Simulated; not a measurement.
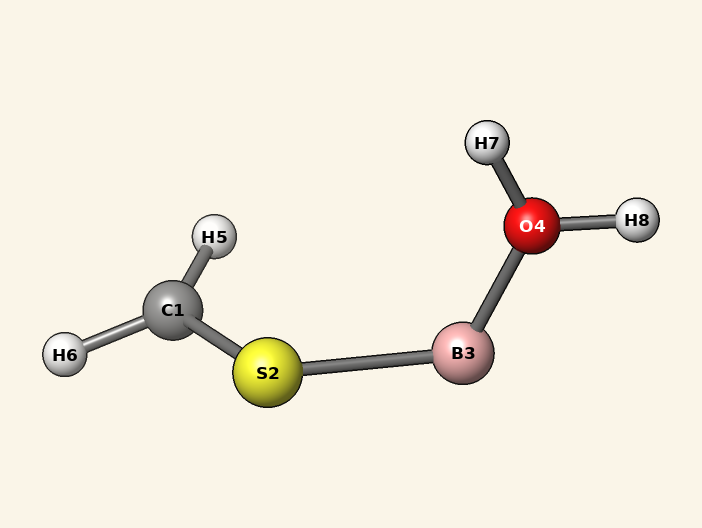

State: charge +1, singlet. The computed structure is the end point of a PBE0-D4/def2-TZVP optimisation. No frequency run is at hand to confirm it as a minimum.

Give these bond angles: S2–C1–H5, S2–C1–H6, H5–C1–H6, C1–S2–B3, S2–B3–O4, B3–O4–H7, B3–O4–H8, H7–O4–H8.

```
   angle  degrees
S2–C1–H5    124.1
S2–C1–H6    116.0
H5–C1–H6    119.7
C1–S2–B3    112.4
S2–B3–O4    116.7
B3–O4–H7    128.9
B3–O4–H8    117.6
H7–O4–H8    113.5
```

The PBE0-D4/def2-TZVP run behind this (8 atoms in its input) needed 28 s (wall time) on 2 threads of Arm Neoverse V2. The host was shared, so the time is rough. The program was a development build.
